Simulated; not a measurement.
C2AlO (charge −1)

```yaml
atoms:
  - { symbol: C, position_ang: [0.0000, 0.0000, -2.2733] }
  - { symbol: C, position_ang: [0.0000, 0.0000, -1.0060] }
  - { symbol: Al, position_ang: [0.0000, 0.0000, 0.8207] }
  - { symbol: O, position_ang: [0.0000, 0.0000, 2.4586] }
```

Geometry: r2SCAN-D4/def2-SVPD.

Method: isolated molecule in a Gaussian basis; Kohn-Sham density functional theory, functional PBE0.

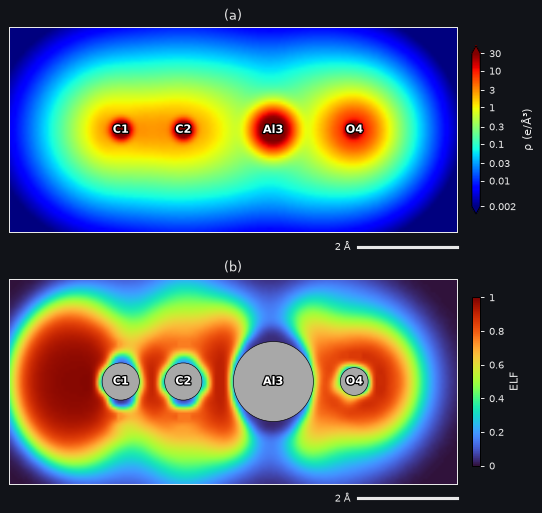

Figure 1. (a) electron density; (b) ELF on a plane that holds the molecular axis. Grey discs cover the atomic cores in the ELF map.

Q: What do the fields say about this system?

A:
- Atoms in the plane: C, Al and O.
- C–C (1.27 Å): the density is about 2.7 e/Å³ at the midpoint; the ELF peaks at about 0.90 between the atoms: a short, multiple covalent bond.
- Al–O (1.64 Å): ρ is about 1 e/Å³ halfway; the ELF peaks at about 0.80 in the valence shell of O, 0.6 Å from its nucleus, and is about 0.45 at the midpoint.
- C–Al (1.83 Å): the density is about 0.79 e/Å³ at the midpoint; the ELF peaks at about 0.90 in the valence shell of C, 0.7 Å from its nucleus, and is about 0.75 at the midpoint.
- The ELF also peaks beside O4 and C1, away from the bonds: lone-pair regions.

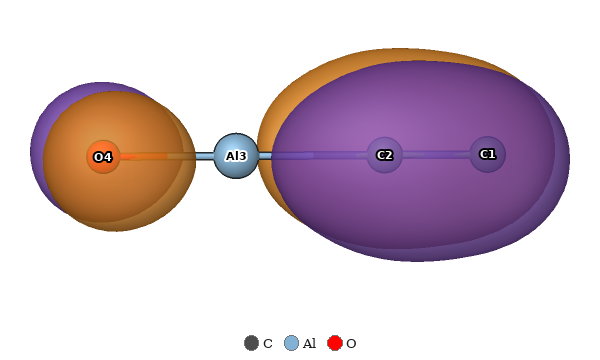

Figure 2. The HOMO−1 at ±0.08 Å⁻³ᐟ² (orange and purple are the two phases), seen from one side.

Q: What is the character of this orbital?

A: It lies mainly on C2 (about 40 %), C1 (about 30 %) and O4 (about 15 %); π-bonding across C2–C1. It is one of a degenerate set, so its orientation is arbitrary. Its energy is −2.74 eV.

Cost: the run behind this (4 atoms in its input) needed 6.6 s (wall time) on 2 threads of AMD EPYC (Zen 3). Command: `dft run input.yaml --threads 2 --pin off --max-ram 4350MiB --events-out events.jsonl --progress --plain --runs-dir runs`. The host was shared with other jobs. The program was a development build.
